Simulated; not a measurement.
**Single-point calculation of Ni**

System: Ni (Fm-3m, 1 atom in the cell).
Method: DFT, LDA, all-electron PAW with datasets made for the crystal, scalar-relativistic, spin-polarised.

It belongs to a series of runs on one base structure; here: volume scaled by 1, crystal datasets. Figures and captions count atoms from 1; the log counts them from 0 in places.

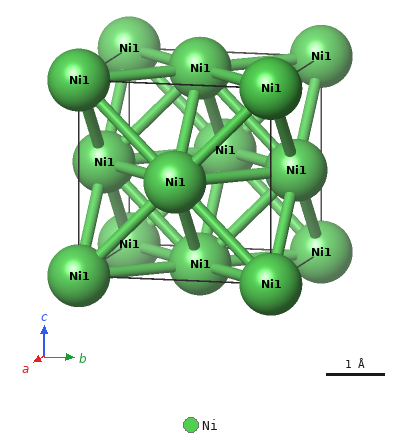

Fig. 1: The structure as given in the input (ball-and-stick view of the cell 4 times as large as that of the calculation, set on its symmetry axes, seen slightly off an axis; atoms are numbered from 1 in the order of the input). An atom can appear more than once, as a periodic image.

## The input
```yaml
crystal:
  lattice:
    - [0.0, 1.7115729537, 1.7115729537]
    - [1.7115729537, 0.0, 1.7115729537]
    - [1.7115729537, 1.7115729537, 0.0]
  atoms:
    - { symbol: Ni, position: [0.0, 0.0, 0.0], spin: 1.0 }
magnetization:
  spin_polarized: true
kpoints:
  mp_grid: { grid: [21, 21, 21] }
scf:
  occupations: { method: fermi_dirac, width: 0.05 }
hamiltonian:
  xc: lda
  pseudopotentials: { kind: all_electron, datasets: crystal }
output:
  forces: true
  stress: true
  eigenvalues: true
```

Machine: 1 thread of Arm Neoverse V1, 112 GiB of memory available, shared host.

Command:
```bash
dft run input.yaml --threads 1 --pin off --max-ram 3072MiB --backend cpu --events-out ev --progress --plain --runs-dir out
```

## Output
```
hamiltonian.pseudopotentials.datasets: crystal makes datasets for this crystal and solves the spheres of its atoms anew in each pass: cutoff 340.0 eV, the density's 1700.0 eV; recipe 187fb85ab22a.33, for an error of 0.50 meV an atom under PBE, 0.5 meV for the cell; an energy difference from a run of another recipe may be off by several times the error for the cell, under r2SCAN by more, where some 0.1 meV an atom stays at smaller errors; Ni in spheres of 1.207 Å, 18 of its electrons in bands
Engine: dft, aarch64-unknown-linux-gnu
Pseudopotentials: kind: all_electron
Pseudopotential: Ni, paw, valence charge 18, recommended cutoff 340 eV (normal), crystal/all_electron/lda/scalar/gaussian/Ni, Koelling and Harmon's equation, gaussian nucleus
Functional definition: SPW92
  exchange = slater_x
  correlation = pw_c
a search for the magnetic state begins, with frozen cores and fixed partial waves. It gives no result and prints no iterations
the search for the magnetic state of this step took 8 SCF iterations with frozen cores. It stayed in its first state, in which the spheres begin
Crystal: 1 atoms, lattice volume = 10.028 Å³
Basis set: ecut = 340 eV, 137 PW (Γ)
Bands: 14, of which v1, the nominal top of the filled ones, is band 9 counted from 1 (8 counted from 0)
Symmetry: 48 space group operations
Space group: Fm-3m (ITA 225), of the structure as read, at distance tolerance 2.2e-5 Å
Magnetic group: BNS 225.116 (UNI 1618), of the structure as read, at distance tolerance 2.2e-5 Å
k-points: 286 of 9261
Non-local potential: Ni, projectors of the file, l = 0: 2, l = 1: 2, l = 2: 2
PAW form: soft (Blöchl's): semilocal exchange-correlation on the pseudo side does not see the compensation charge
PAW one-centre angular grid: Ni, 590 points (default); XC on its mesh's 1891 points in the sphere
Initial density: read from a saved state, or passed on in memory by an earlier SCF of this step, an earlier step, the calling program or the single point that the run made first
Starting moments: Σ|m| = 1 μB on 1 of 1 site; this step starts from the density that it was given
Initial wavefunctions: pseudopotential atomic-orbital guess
Functional: x = slater, c = lda
iter 1 solved again at ethr=3.93e-5 eV; its pass at ethr=1.00e-1 eV (dr2=7.08e-3 eV) is discarded
SCF iter   1: F=—  HF=-41316.682951 eV  |F-HF|=—  |Δ(HF+E_count)|=         —  Δρ=1.24e-2 (↑1.24e-2 ↓7.79e-3)  dr2=8.18e-3  dr2_m=6.11e-4  M=0.573 μB ∫|m|=0.631 μB  β_m=0.30  ethr=3.93e-5  ⟨swp⟩=3.5  Hψ=47806  notcnv=0
preconditioner: auto → none  [metal: Δε(μ)=0.002 eV  Ē_g=18.159 eV  σ=0.050 eV  W_gap=0.01  n_scr=0 (ndim 8)  ℏωp=37.1 eV  f_vac=0.000  D(μ)=1.65/eV (n_scr^D=26)]
SCF iter   2: F=—  HF=-41316.643132 eV  |F-HF|=—  |Δ(HF+E_count)|=   3.98e-2  Δρ=1.63e-2 (↑1.63e-2 ↓1.53e-2)  dr2=5.03e-2  dr2_m=1.63e-4  M=0.584 μB ∫|m|=0.642 μB  β_m=0.35  ethr=3.93e-5  ⟨swp⟩=3.0  Hψ=21301  notcnv=0
SCF iter   3: F=—  HF=-41316.630793 eV  |F-HF|=—  |Δ(HF+E_count)|=   1.23e-2  Δρ=5.92e-3 (↑5.92e-3 ↓3.73e-3)  dr2=2.03e-3  dr2_m=1.29e-4  M=0.577 μB ∫|m|=0.635 μB  β_m=0.43  ethr=3.93e-5  ⟨swp⟩=3.0  Hψ=18196  notcnv=0
iter 4 solved again at ethr=9.43e-7 eV; its pass at ethr=1.13e-5 eV (dr2=1.70e-4 eV) is discarded
SCF iter   4: F=—  HF=-41316.627246 eV  |F-HF|=—  |Δ(HF+E_count)|=   3.55e-3  Δρ=1.46e-3 (↑1.46e-3 ↓9.11e-4)  dr2=1.51e-4  dr2_m=7.97e-6  M=0.578 μB ∫|m|=0.636 μB  β_m=0.43  ethr=9.43e-7  ⟨swp⟩=2.0  Hψ=33127  notcnv=0
eigensolver tolerance schedule: the retry pair's looser diagonalisation over-reported the residual by 0.13 of it (diagonalisation noise at 0.14 of the residual, at the tolerance the schedule requests for it); recorded, not acted on — ethr = c·dr2/N_el stays at c = 1.0e-1
SCF iter   5: F=—  HF=-41316.627223 eV  |F-HF|=—  |Δ(HF+E_count)|=   2.29e-5  Δρ=8.62e-4 (↑8.62e-4 ↓5.24e-4)  dr2=5.18e-5  dr2_m=3.00e-6  M=0.577 μB ∫|m|=0.636 μB  β_m=0.70  ethr=8.37e-7  ⟨swp⟩=2.0  Hψ=13392  notcnv=0
SCF iter   6: F=—  HF=-41316.627213 eV  |F-HF|=—  |Δ(HF+E_count)|=   1.03e-5  Δρ=4.19e-5 (↑1.35e-5 ↓4.19e-5)  dr2=1.56e-7  dr2_m=3.21e-8  M=0.576 μB ∫|m|=0.635 μB  β_m=0.70  ethr=2.88e-7  ⟨swp⟩=3.0  Hψ=15864  notcnv=0
SCF iter   7: F=—  HF=-41316.627213 eV  |F-HF|=—  |Δ(HF+E_count)|=   3.49e-8  Δρ=1.23e-5 (↑5.42e-6 ↓1.23e-5)  dr2=6.06e-9  dr2_m=5.95e-9  M=0.576 μB ∫|m|=0.635 μB  β_m=0.85  ethr=8.68e-10  ⟨swp⟩=3.0  Hψ=14821  notcnv=0
SCF iter   8: F=-41316.627213 eV  HF=-41316.627213 eV  |F-HF|=4.22e-10  |Δ(HF+E_count)|=  2.18e-11  Δρ=2.32e-6 (↑5.66e-7 ↓2.32e-6)  dr2=2.44e-10  dr2_m=1.70e-10  M=0.576 μB ∫|m|=0.635 μB  ethr=3.36e-11  ⟨swp⟩=2.1  Hψ=13519  notcnv=0
35 of the run's printed levels, from 40.61 eV on, may lie off, as they stand: their residual norms reach 1.9 eV (residual_norms_ev in the JSON report holds each one's)
SCF 1 converged in 8 iterations: F = -41316.627214 eV  dr2 = 2.44e-10
  Residual-converged pass: ⟨swp⟩=2.1  Hψ=12010  notcnv=0  max |occ|·‖R‖ = 3.7e-6 eV (tolerance 3.7e-6 eV)  dr2=2.56e-10  dr2_m=1.70e-10  dr2_onsite=1.12e-9  max |Δocc| = 9.9e-12
  greatest PAW one-centre occupation: 1.004 electrons in one spin orbital (limit 2), on the Ni atom at site 0 (counted from 0), in its partial waves of l = 1
SCF converged after 8 iterations
Magnetization: 0.5763 μB (9.2882 up, 8.7118 down)
Absolute magnetization: 0.6352 μB (∫|ρ↑−ρ↓|)
Spin contamination: -0.0184 ħ² per cell (⟨S²⟩ above its minimum at these occupations)
Per-site moments (μB) at R_I (Å): [(0.6022149885013852, 0.9984684946968261)]
Free energy (F): -41316.627214 eV
Harris-Foulkes:  -41316.627214 eV  (|F-HF|=4.22e-10)
Internal energy: -41316.613894 eV  (E = F + TS)
E sigma→0 (E₀):  -41316.620554 eV
Entropy (-TS):   -0.013320 eV (-13.320 meV/atom)
Past the cutoff: the bands carry plane waves up to 1.75 times it, of which those up to 1.5 times it add -0.000600 eV an atom, each by itself; the spheres take 0.000407 eV an atom off the energy for waves past 1.75 times it
By the cutoff:   a pressure is off by up to 0.012 GPa (1.2 times the spheres' own share and the shells' term, over an atom's volume, and 0.004 GPa: a bound that held against runs at twice the plane waves)
Past the cutoffs: a stress includes 0.0007 GPa for waves and charges beyond them, in addition to the slope of what the spheres take
In the spheres:  the bands' charges fall short by 2.3e-6 e at most (sound up to 1e-3)
Fermi energy:    19.779426 eV
--- Per-component energies (eV) ---
  E_band       = -254.262561
  E_kinetic    = 140.832917
  E_local      = -1745.588130  (includes V_loc(G=0)·N_el)
  E_nonlocal   = -808.850857
  E_hartree    = 943.401953
  E_xc         = -43.137892
  E_vxc        = -56.339065  (∫ρ·V_xc dr)
  E_paw        = -42559.464769  (= ΣΔE_a)
  E_vpaw       = -5551.720798  (= ΣTr[D̂ρ^β])
  E_ewald      = -3124.407553
  E_smearing   = -0.013320  (= −TS)
  E_closure    = 5880.600437  (closes the sum)
  Σ components = -41316.627214   (vs F -41316.627214, Δ=0.00e0)
  The terms above E_closure are by the made datasets' own strengths, without shells solved beside the bands.
--- Forces (eV/Å), atoms counted from 1 ---
  atom   1  Ni     0.00000000     0.00000000     0.00000000
  max |Σ_I F_I| component: 3.85e-33 eV/Å
--- Stress (GPa, compression-positive) ---
       -0.086340      -0.000000      -0.000000
       -0.000000      -0.086340       0.000000
       -0.000000       0.000000      -0.086340
  P = ⅓ Tr σ = -0.0863 GPa (-0.863 kbar)
--- Band table (eV; the first three rows and the last of 572) ---
  k-point 0 ↑: bands = ["-83.1242", "-43.7625", "-43.7625", "-43.7625", "10.0935", "17.1796", "17.1796", "17.1796", "18.4904", "18.4904", "43.9656"]
  k-point 1 ↑: bands = ["-83.1231", "-43.7693", "-43.7634", "-43.7634", "10.1881", "17.1522", "17.2026", "17.2026", "18.4801", "18.4801", "43.7430"]
  k-point 2 ↑: bands = ["-83.1198", "-43.7891", "-43.7662", "-43.7662", "10.4688", "17.0759", "17.2655", "17.2655", "18.4554", "18.4554", "42.6334"]
  k-point 285 ↓: bands = ["-82.3241", "-43.2654", "-43.2502", "-43.1686", "15.9714", "16.8166", "17.0443", "18.9528", "20.1524", "27.4400", "28.5807"]
```

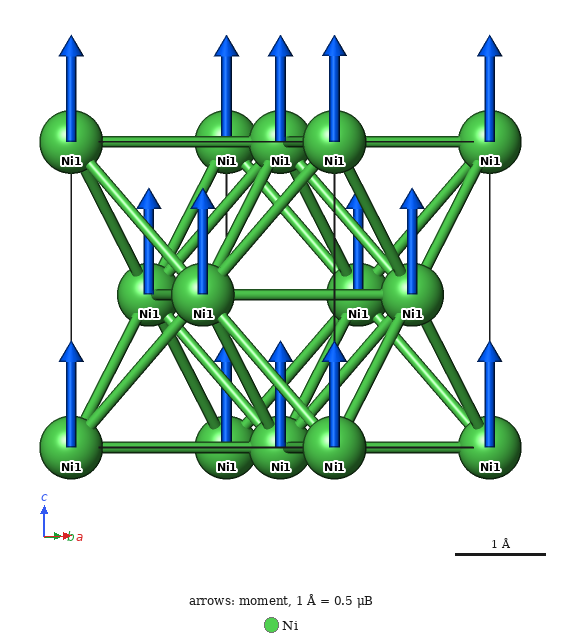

Fig. 2: Magnetic moments of the sites as blue arrows (ball-and-stick view of the cell 4 times as large as that of the calculation, set on its symmetry axes, seen at an oblique angle; atoms are numbered from 1 in the order of the input); small moments hardly show. The run is collinear, so the axis drawn is arbitrary. Site moments: Ni1 (0.60 μB). They are counted near the atoms and needn't add up to the moment of the cell.

## Summary

| quantity | value |
| --- | --- |
| outcome | converged |
| space group (tolerance 0.01 Å) | Fm-3m (225) |
| electrons in bands (core shells apart) | 18 |
| free energy | −41316.6272 eV |
| Fermi energy | 19.779 eV |
| net moment of the cell | 0.58 μB |
| integrated absolute moment | 0.64 μB |
| pressure | −0.09 GPa |
| largest force (length of the vector) | under 0.001 eV/Å |
| wall time | 37 s |
| peak memory | 0.67 GiB |

Warnings of the run: some printed levels are not accurate.
